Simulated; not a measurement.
# Nudged elastic band of AlHBrCl₂F

AlHBrCl₂F, computed with RKS BHLYP-D4/def2-SVP.

It belongs to a series of runs on one base structure; here: band between the two ends. Figures and captions count atoms from 1; the log counts them from 0 in places.

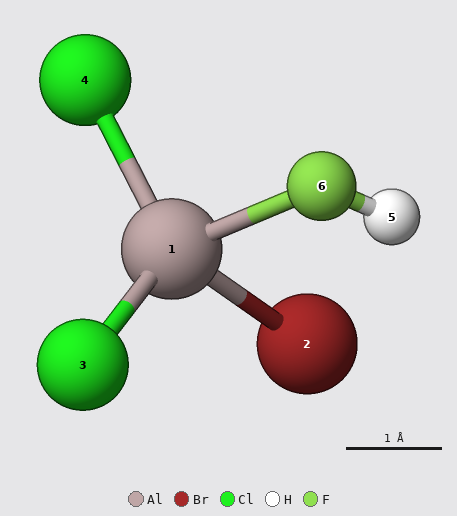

Fig. 1: The input geometry (ball-and-stick view, seen at a tilt; atoms are numbered from 1 in the order of the input). Sticks mark near contacts. Bond lengths as drawn: Al–Br 2.28 Å, Al–Cl 2.08 Å, Al–F 1.99 Å and F–H 0.94 Å.

Input file:
```yaml
crystal:
  periodic: [false, false, false]
  atoms:
    - { symbol: Al, position_ang: [-0.225275, -0.351711, -0.437159] }
    - { symbol: Br, position_ang: [1.177465, 1.245315, -1.263864] }
    - { symbol: Cl, position_ang: [0.515141, -2.29446, -0.282474] }
    - { symbol: Cl, position_ang: [-2.274577, -0.039495, -0.659257] }
    - { symbol: H, position_ang: [0.699962, 1.076137, 1.257318] }
    - { symbol: F, position_ang: [0.107285, 0.364215, 1.385436] }
basis:
  gaussian: { orbitals: def2-SVP }
hamiltonian:
  xc: { name: BHLYP }
  dispersion: d4
neb:
  order_check: false
  images: 7
  f_tol: 0.05
  max_iterations: 60
  final_atoms:
    - { symbol: Al, position_ang: [-0.49224651, -0.60017728, 0.05279689] }
    - { symbol: Br, position_ang: [1.1901645, 1.33767689, -0.80678161] }
    - { symbol: Cl, position_ang: [0.52103751, -2.33043032, -0.50813422] }
    - { symbol: Cl, position_ang: [-2.273917, -0.07104316, -0.88574967] }
    - { symbol: H, position_ang: [1.27105487, 1.66837383, 0.57385367] }
    - { symbol: F, position_ang: [-0.21609238, -0.00439897, 1.57401495] }
  initial_path:
    images:
      - { positions_ang: [[-0.225275, -0.351711, -0.437159], [1.177465, 1.245315, -1.263864], [0.515141, -2.29446, -0.282474], [-2.274577, -0.039495, -0.659257], [0.699962, 1.076137, 1.257318], [0.107285, 0.364215, 1.385436]] }
      - { positions_ang: [[-0.28799774, -0.42156288, -0.39874556], [1.20766612, 1.28685146, -1.2125582], [0.54967189, -2.29434815, -0.28616733], [-2.28339769, -0.00822795, -0.66621817], [0.71358362, 1.07565432, 1.14898998], [0.10047481, 0.36163421, 1.41469928]] }
      - { positions_ang: [[-0.35072047, -0.49141476, -0.36033212], [1.23786724, 1.32838791, -1.16125239], [0.58420277, -2.2942363, -0.28986066], [-2.29221838, 0.0230391, -0.67317933], [0.72720523, 1.07517164, 1.04066196], [0.09366461, 0.35905342, 1.44396255]] }
      - { positions_ang: [[-0.41344321, -0.56126664, -0.32191869], [1.26806836, 1.36992437, -1.10994659], [0.61873366, -2.29412446, -0.293554], [-2.30103907, 0.05430615, -0.6801405], [0.74082685, 1.07468896, 0.93233395], [0.08685442, 0.35647263, 1.47322583]] }
      - { positions_ang: [[-0.47616595, -0.63111853, -0.28350525], [1.29826948, 1.41146082, -1.05864078], [0.65326454, -2.29401261, -0.29724733], [-2.30985976, 0.0855732, -0.68710167], [0.75444847, 1.07420628, 0.82400593], [0.08004422, 0.35389183, 1.5024891]] }
      - { positions_ang: [[-0.48018609, -0.62338321, -0.19942972], [1.27124324, 1.39301484, -0.99567599], [0.62020779, -2.30311704, -0.34996905], [-2.30087407, 0.04641911, -0.73676367], [0.88360007, 1.22274817, 0.76146786], [0.00601007, 0.26431913, 1.52037056]] }
      - { positions_ang: [[-0.48420623, -0.6156479, -0.11535418], [1.24421699, 1.37456886, -0.9327112], [0.58715103, -2.31222146, -0.40269078], [-2.29188838, 0.00726502, -0.78642567], [1.01275167, 1.37129006, 0.6989298], [-0.06802408, 0.17474643, 1.53825203]] }
      - { positions_ang: [[-0.48822637, -0.60791259, -0.03127865], [1.21719074, 1.35612287, -0.86974641], [0.55409427, -2.32132589, -0.4554125], [-2.28290269, -0.03188907, -0.83608767], [1.14190327, 1.51983195, 0.63639174], [-0.14205823, 0.08517373, 1.55613349]] }
      - { positions_ang: [[-0.49224651, -0.60017728, 0.05279689], [1.1901645, 1.33767689, -0.80678161], [0.52103751, -2.33043032, -0.50813422], [-2.273917, -0.07104316, -0.88574967], [1.27105487, 1.66837383, 0.57385367], [-0.21609238, -0.00439897, 1.57401495]] }
```

Machine: 2 threads of AMD EPYC (Zen 3), 16 GiB of memory available, shared host.

Run as:
```bash
dft run input.yaml --threads 2 --pin off --max-ram 3072MiB --backend cpu --events-out ev --progress --plain --runs-dir out
```

Output:
```
Engine: dft, x86_64-unknown-linux-gnu
Functional definition: BHLYP
  parameter a = 0.5
  exchange = (1 - a)*b88_x + a*exact_x
  correlation = lyp_c
1033 factors; integrals over basis functions are off by at most 3.6e-4 eV
mean field evaluation 1: about -104404.9578 eV, gradient 2.5e1 eV
mean field evaluation 2: about -104405.4689 eV, gradient 2.2e1 eV
mean field evaluation 4: about -104406.3546 eV, gradient 6.4e-1 eV
mean field evaluation 8: about -104406.3790 eV, gradient 4.3e-2 eV
mean field evaluation 16: about -104406.3790 eV, gradient 2.2e-5 eV
mean field -104406.37904949 eV, -3836.8636608834 hartree, gradient 2.2e-5 eV, S^2 0.000000; 0 other end points of the search recorded, 0 dependent functions left out
the calculation of the forces begins
reference -104406.37921304 eV, -3836.8636668938 hartree; 46, 46 occupied and 59, 59 virtual orbitals, 1033 factors
1035 factors; integrals over basis functions are off by at most 1.2e-3 eV
mean field -104406.29125200 eV, -3836.8604343849 hartree, gradient 1.8e-5 eV, S^2 0.000000; 0 other end points of the search recorded, 0 dependent functions left out
[... from here on the field's lines of each further geometry are left out, up to the last ...]
NEB iter   1: max|band force component| = 3.149e0 eV/Å  barrier→ = 1.5798 eV  barrier← = 1.4888 eV  Δτ_max = 0.2000 Å  (227 SCF iters)
NEB iter   2: max|band force component| = 1.862e0 eV/Å  barrier→ = 0.6572 eV  barrier← = 0.5662 eV  Δτ_max = 0.1976 Å  (208 SCF iters)
NEB iter   3: max|band force component| = 9.683e-1 eV/Å  barrier→ = 0.4827 eV  barrier← = 0.3917 eV  Δτ_max = 0.1974 Å  (207 SCF iters)
NEB iter   4: max|band force component| = 1.290e0 eV/Å  barrier→ = 0.4405 eV  barrier← = 0.3495 eV  Δτ_max = 0.1000 Å  (206 SCF iters)
NEB iter   5: max|band force component| = 6.038e-1 eV/Å  barrier→ = 0.4702 eV  barrier← = 0.3792 eV  Δτ_max = 0.1005 Å  (207 SCF iters)
NEB iter   6: max|band force component| = 7.151e-1 eV/Å  barrier→ = 0.4240 eV  barrier← = 0.3329 eV  Δτ_max = 0.0307 Å  (210 SCF iters)
NEB iter   7: max|band force component| = 2.843e-1 eV/Å  barrier→ = 0.4018 eV  barrier← = 0.3108 eV  CI = image 4  Δτ_max = 0.0404 Å  (208 SCF iters)
NEB iter   8: max|band force component| = 1.823e-1 eV/Å  barrier→ = 0.4142 eV  barrier← = 0.3232 eV  CI = image 4  Δτ_max = 0.0240 Å  (202 SCF iters)
NEB iter   9: max|band force component| = 7.595e-2 eV/Å  barrier→ = 0.4131 eV  barrier← = 0.3221 eV  CI = image 4  Δτ_max = 0.0058 Å  (194 SCF iters)
the calculation of the forces begins
reference -104406.27439875 eV, -3836.8598150394 hartree; 46, 46 occupied and 59, 59 virtual orbitals, 1035 factors
1034 factors; integrals over basis functions are off by at most 9.6e-4 eV
mean field evaluation 672: about -104405.9665 eV, gradient 3.5e-5 eV
mean field -104405.96653559 eV, -3836.8485012770 hartree, gradient 8.8e-6 eV, S^2 0.000000; 1 other end points of the search recorded, 0 dependent functions left out
the calculation of the forces begins
reference -104405.96670205 eV, -3836.8485073945 hartree; 46, 46 occupied and 59, 59 virtual orbitals, 1034 factors
NEB iter  10: max|band force component| = 1.450e-2 eV/Å  barrier→ = 0.4129 eV  barrier← = 0.3219 eV  CI = image 4  Δτ_max = 0.0000 Å  (339 SCF iters)
```

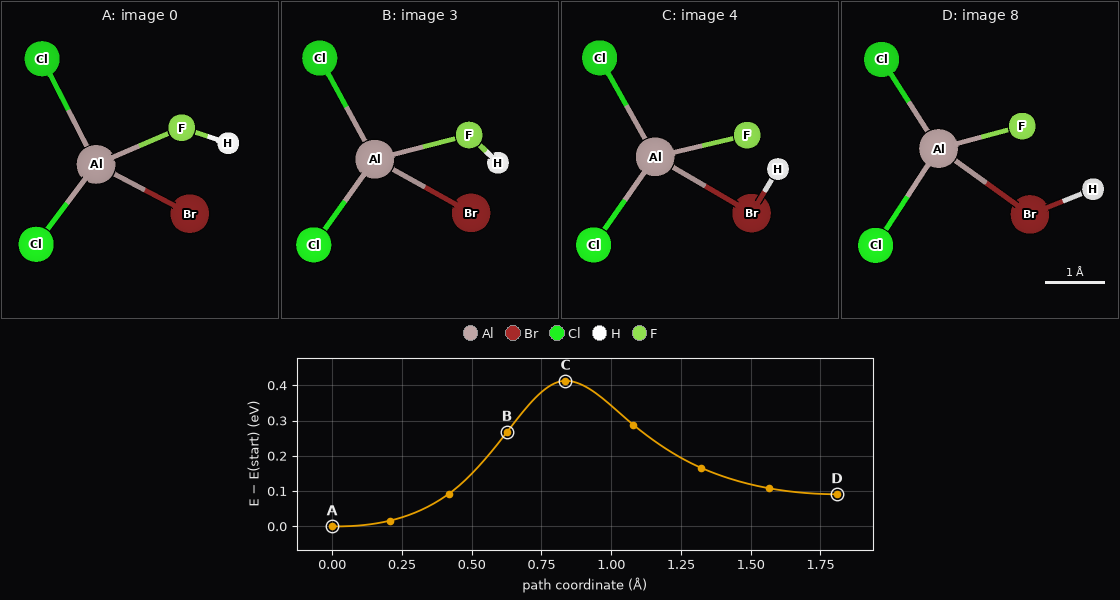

Fig. 2: Images of the last band (counted from 0; ball-and-stick, seen at a tilt) above the energy along the path; the line is a cubic interpolation that uses the forces. The highest image is number 4, 0.413 eV above the start and 0.322 eV above the end (the climbing image); the end lies 0.091 eV above the start. The path is 1.81 Å long. The band converged in 10 iterations.

```
Total energy: -104406.26988200 eV, -3836.8596490520 hartree
Atom 0 at    -0.342889    -0.446918    -0.135608 Å, force    -0.002346    -0.003453    -0.004777 eV/Å
Atom 1 at     1.214003     1.358668    -0.864106 Å, force     0.003147     0.004474     0.003680 eV/Å
Atom 2 at     0.520161    -2.323213    -0.350049 Å, force    -0.002099     0.008260     0.002553 eV/Å
Atom 3 at    -2.292966    -0.049828    -0.727938 Å, force     0.007958     0.000008     0.003866 eV/Å
Atom 4 at     0.810523     1.117548     0.688562 Å, force    -0.007675    -0.011775    -0.013095 eV/Å
Atom 5 at     0.091167     0.343744     1.389140 Å, force     0.001014     0.002486     0.007772 eV/Å
Dipole moment:     0.241522     0.307672     0.053182 e Å
this run last wrote the band of iteration 10 to [file]
```

The last band as extended XYZ (Å, eV, eV/Å):
```
6
Properties=species:S:1:pos:R:3:forces:R:3 image=0 energy=-104406.68262
Al   -0.2253   -0.3517   -0.4372   -0.0008  -0.0017  -0.0036
Br    1.1775    1.2453   -1.2639    0.0040   0.0048  -0.0028
Cl    0.5151   -2.2945   -0.2825    0.0007  -0.0014  -0.0008
Cl   -2.2746   -0.0395   -0.6593   -0.0011   0.0004  -0.0011
H     0.7000    1.0761    1.2573    0.0230   0.0251  -0.0196
F     0.1073    0.3642    1.3854   -0.0259  -0.0271   0.0280
6
Properties=species:S:1:pos:R:3:forces:R:3 image=1 energy=-104406.66598
Al   -0.2451   -0.3684   -0.3889    0.0255   0.0206  -0.0622
Br    1.1839    1.2734   -1.1430   -0.0061  -0.0246  -0.1041
Cl    0.5095   -2.3070   -0.2944    0.0000   0.0091   0.0155
Cl   -2.2834   -0.0490   -0.6712    0.0058   0.0040   0.0161
H     0.7124    1.0666    1.1035   -0.0107   0.0088   0.1380
F     0.1227    0.3844    1.3939   -0.0146  -0.0179  -0.0034
6
Properties=species:S:1:pos:R:3:forces:R:3 image=2 energy=-104406.59039
Al   -0.2717   -0.3890   -0.3161    0.1003   0.0806  -0.2640
Br    1.1906    1.3011   -1.0297   -0.0331  -0.0856  -0.2662
Cl    0.5100   -2.3165   -0.3116   -0.0129   0.0185   0.0543
Cl   -2.2903   -0.0531   -0.6894    0.0118  -0.0014   0.0575
H     0.7222    1.0529    0.9556   -0.0731  -0.0242   0.3933
F     0.1391    0.4046    1.3913    0.0071   0.0121   0.0250
6
Properties=species:S:1:pos:R:3:forces:R:3 image=3 energy=-104406.41460
Al   -0.3088   -0.4187   -0.2191    0.1723   0.1380  -0.4526
Br    1.2027    1.3327   -0.9325   -0.0556  -0.1254  -0.3389
Cl    0.5151   -2.3224   -0.3323   -0.0254   0.0141   0.0800
Cl   -2.2938   -0.0523   -0.7106    0.0056  -0.0111   0.0841
H     0.7475    1.0609    0.8155   -0.3363  -0.3047   0.6684
F     0.1373    0.3998    1.3790    0.2394   0.2892  -0.0410
6
Properties=species:S:1:pos:R:3:forces:R:3 image=4 energy=-104406.26972
Al   -0.3429   -0.4469   -0.1356   -0.0023  -0.0035  -0.0048
Br    1.2140    1.3587   -0.8641    0.0031   0.0045   0.0037
Cl    0.5202   -2.3232   -0.3500   -0.0021   0.0083   0.0026
Cl   -2.2930   -0.0498   -0.7279    0.0080   0.0000   0.0039
H     0.8105    1.1175    0.6886   -0.0077  -0.0118  -0.0131
F     0.0912    0.3437    1.3891    0.0010   0.0025   0.0078
6
Properties=species:S:1:pos:R:3:forces:R:3 image=5 energy=-104406.39471
Al   -0.3871   -0.4884   -0.0562   -0.1268  -0.1184   0.2316
Br    1.2292    1.3822   -0.8325    0.0323   0.0479   0.0481
Cl    0.5288   -2.3220   -0.3855    0.0152  -0.0044  -0.0640
Cl   -2.2877   -0.0455   -0.7642    0.0028   0.0054  -0.0657
H     0.9088    1.2254    0.6068    0.2814   0.3047  -0.2613
F     0.0081    0.2483    1.4316   -0.2050  -0.2352   0.1113
6
Properties=species:S:1:pos:R:3:forces:R:3 image=6 energy=-104406.51679
Al   -0.4335   -0.5361    0.0004   -0.0685  -0.0688   0.0962
Br    1.2335    1.3877   -0.8287   -0.0028  -0.0074  -0.0238
Cl    0.5337   -2.3218   -0.4345    0.0000  -0.0080  -0.0467
Cl   -2.2804   -0.0470   -0.8137   -0.0003  -0.0078  -0.0468
H     1.0203    1.3608    0.5924    0.1697   0.2020  -0.0474
F    -0.0735    0.1565    1.4840   -0.0981  -0.1100   0.0685
6
Properties=species:S:1:pos:R:3:forces:R:3 image=7 energy=-104406.57462
Al   -0.4655   -0.5706    0.0317   -0.0199  -0.0211   0.0200
Br    1.2139    1.3641   -0.8243   -0.0133  -0.0173  -0.0052
Cl    0.5261   -2.3266   -0.4750   -0.0065  -0.0046  -0.0184
Cl   -2.2768   -0.0608   -0.8531   -0.0001  -0.0097  -0.0175
H     1.1450    1.5153    0.5914    0.0766   0.0936  -0.0070
F    -0.1427    0.0786    1.5294   -0.0368  -0.0408   0.0282
6
Properties=species:S:1:pos:R:3:forces:R:3 image=8 energy=-104406.59161
Al   -0.4922   -0.6002    0.0528   -0.0008  -0.0038  -0.0174
Br    1.1902    1.3377   -0.8068    0.0009  -0.0005  -0.0091
Cl    0.5210   -2.3304   -0.5081   -0.0166   0.0127  -0.0014
Cl   -2.2739   -0.0710   -0.8858    0.0159  -0.0135   0.0031
H     1.2711    1.6684    0.5739    0.0019   0.0032   0.0055
F    -0.2161   -0.0044    1.5740   -0.0012   0.0018   0.0194
```

Results in brief:

```tsv
quantity	value
outcome	converged
highest image above the start	0.413 eV
highest image above the end	0.322 eV
wall time	2.8 min (CPU time 5.3 min)
peak memory	0.28 GiB
```

Whether the highest image is a saddle point, and of what order, was not checked.
